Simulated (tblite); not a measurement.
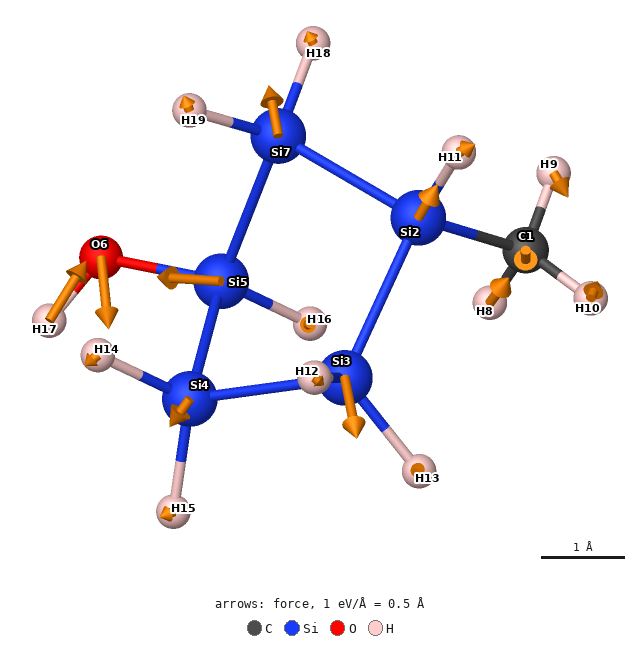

Starting geometry of CH12OSi5 with the computed forces as orange arrows. Style: ball-and-stick. Shown from a free direction.

Level of theory: GFN2-xTB geometry optimisation, gas phase (tblite 0.8.0). 

Q: What follows when this structure is relaxed?

A: It isn't relaxed: the largest force vector, on Si5, is 2.07 eV/Å. The final displacements have little in common with the starting forces (cosine between the two patterns 0.07). The largest move after the best rigid fit is that of H16, 2.25 Å. By element the largest moves are H 2.25 Å, O 1.78 Å, Si 0.79 Å, C 0.63 Å. Near-neighbour distances that change, for instance: Si2–Si3 2.226 → 2.349 Å, Si2–Si7 2.244 → 2.350 Å, Si3–Si4 2.245 → 2.337 Å, Si5–Si7 2.249 → 2.328 Å. Bond angles that change, for instance: O6–Si5–Si7 113.0° → 99.9°, Si5–O6–H17 110.9° → 122.3°, H14–Si4–H15 114.1° → 103.0°. Among other motions, torsion angles change about Si4–Si5 by about 80°, Si5–Si7 by about 75°, Si3–Si4 by about 45°. The energy falls by 23.9 kcal/mol in 152 geometry steps.

Cost: the GFN2-xTB geometry optimisation behind this (19 atoms in its input) took 1.9 s on one thread of Arm Neoverse V1, with a peak memory of 0.18 GiB. The host was shared, so the time is rough.
